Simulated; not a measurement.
# States layer by layer in 1T-ZrS₂ bilayer

The density of states of 1T-ZrS₂ bilayer, projected onto the atoms of each layer (PBE-D3(BJ), 18 × 18 k-points in the plane). Symbols along the top name the layers, the dashed line is the valence edge. The brightest or darkest 1 % of values share one colour.

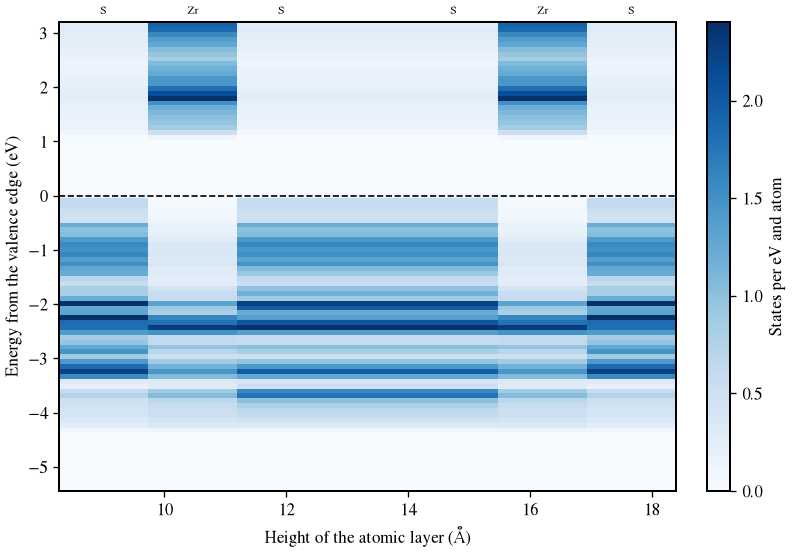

On this mesh of k-points the gap is 1.01 eV, and no layer has states in it. In the top 1 eV of the valence band the S layers at 9.0, 11.9, 14.7 and 17.7 Å have the most states per atom (0.88 per eV), in the lowest 1 eV of the conduction band the Zr layers at 10.5 and 16.2 Å (1.13). Only some of the empty bands were computed, so the map stops below the last of them and may lack states near its top.

Run time: 16 s on 4 threads of Arm Neoverse V1, shared host (SCF, bands and DOS, PBE-D3(BJ), ZrS2, 6 atoms, k-mesh 18×18×1, cutoff 420 eV).
